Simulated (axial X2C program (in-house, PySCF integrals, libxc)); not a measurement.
Relativistic diatomic calculation, with input and output: OsSi⁺

OsSi⁺, single determinant with M_S = 3/2 and |Λ| = 0. Computed at this level: PBE0, spin-free X2C-1e, Os dyall-cv3z, Si dyall-v3z (cores contracted) (axial X2C program (in-house, PySCF integrals, libxc)).

### Key numbers

```
                    quantity                                                                 value
                     outcome                                                             converged
              bond length rₑ                                                               2.170 Å
                          ωₑ                                                            461.2 cm⁻¹
       energy at the minimum                                                  −17545.19590 hartree
   depth below the fragments                                                               5.03 eV
largest ⟨S²⟩ along the curve                                                                  3.92
                    hardware  1 thread of Arm Neoverse V1, 24 GiB of memory available, shared host
                   wall time                                                                  15 s
                 peak memory                                                              0.75 GiB
```

### Notes

Caveats: 5 of the 10 points asked for were kept.

### Input
```
{"zs": [76, 14], "q": 1, "bas": ["dyall-cv3z", "dyall-v3z"], "levels": ["PBE0", "HF", "LDA"], "cc": true, "r0": 2.45, "thr": -2.0, "nmax": 90, "npts": 10, "nst": 2, "ntry": 6}
```

The line is the task of a batch: nuclear charges, charge, bases, the levels to run, a first guess of the distance and further settings. This report covers PBE0 without spin-orbit coupling. The log is that of the reference distance 2.181 Å, started from orbitals converged before.

Launched within a batch (the task file carries these settings):
```bash
python <driver script> task.json out
```

### Log
```
spin-free X2C-1e  PBE0
basis functions 224  fitting functions 1180  grid points 5078
iter        total energy     max residual
   1     -17545.195863453     2.47e-05
   2     -17545.195863475     1.78e-05
   3     -17545.195863482     1.28e-05
converged
one-electron -24563.11747852  Coulomb 7125.03040142  exact exchange -89.88227008  xc functional -275.38541242  nuclear repulsion 258.15889611
```

### The points of the curve

| R (Å) | E (hartree) | dipole (D; origin at the first atom, positive when the second is positive) | highest filled (eV) | lowest empty (eV) |
| --- | --- | --- | --- | --- |
| 2.050 | −17545.189927 | 2.82 | −12.70 | −9.31 |
| 2.116 | −17545.194777 | 3.02 | −12.72 | −9.21 |
| 2.181 | −17545.195863 | 3.26 | −12.74 | −9.10 |
| 2.257 | −17545.193514 | 3.57 | −12.75 | −8.97 |
| 2.334 | −17545.188329 | 3.91 | −12.71 | −8.83 |

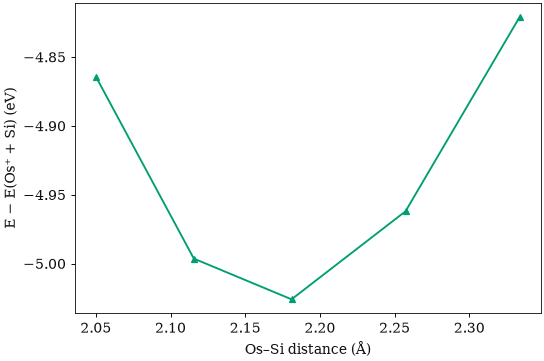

**Figure 1.** Energy at 5 bond lengths, for one set of occupations held fixed; the line joins the points. A polynomial of degree 3 through 5 points gives rₑ = 2.170 Å, ωₑ = 461.2 cm⁻¹ and Bₑ = 0.1466 cm⁻¹. The minimum lies 5.03 eV below Os⁺ + Si, each computed as one determinant at the same level.

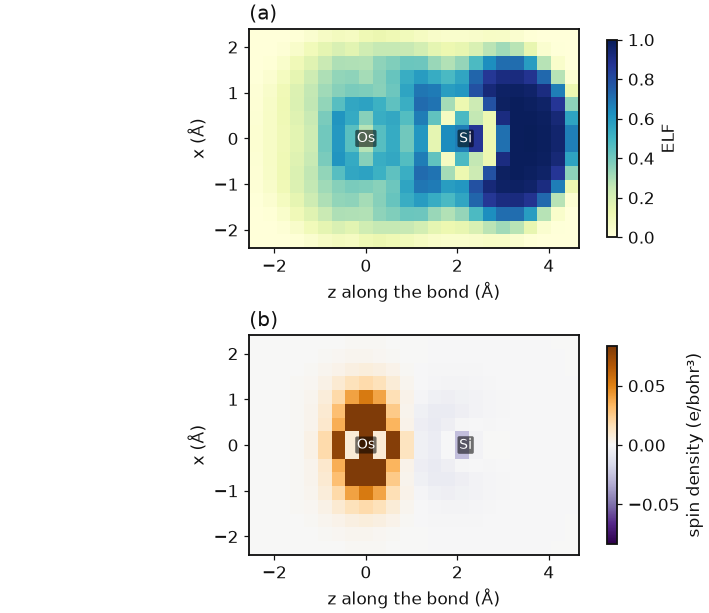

**Figure 2.** (a) electron localisation function; (b) spin density, in a plane that holds the axis, at 2.18 Å, on points 0.3 Å apart (one half computed, the other mirrored); the structure near the nuclei is finer than these points.

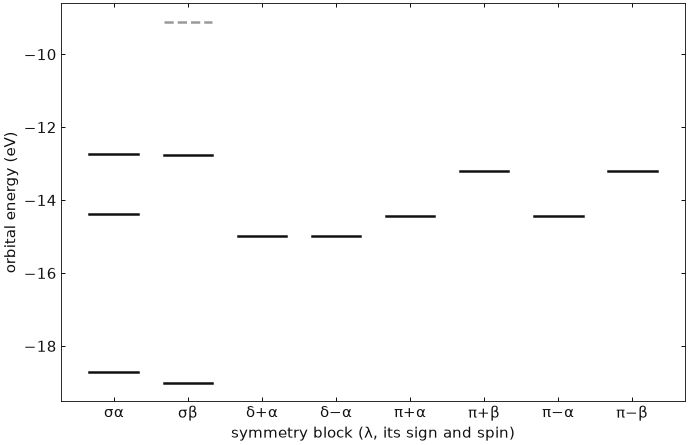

**Figure 3.** Orbital energies near the frontier at 2.18 Å, filled (solid) and empty (dashed); a label such as π−α means λ = −1 and α spin. The highest filled orbital (σα; 47 % Si p, 33 % Os s) lies at −12.74 eV, the lowest empty one (σβ; 43 % Os d, 41 % Os s) at −9.10 eV.
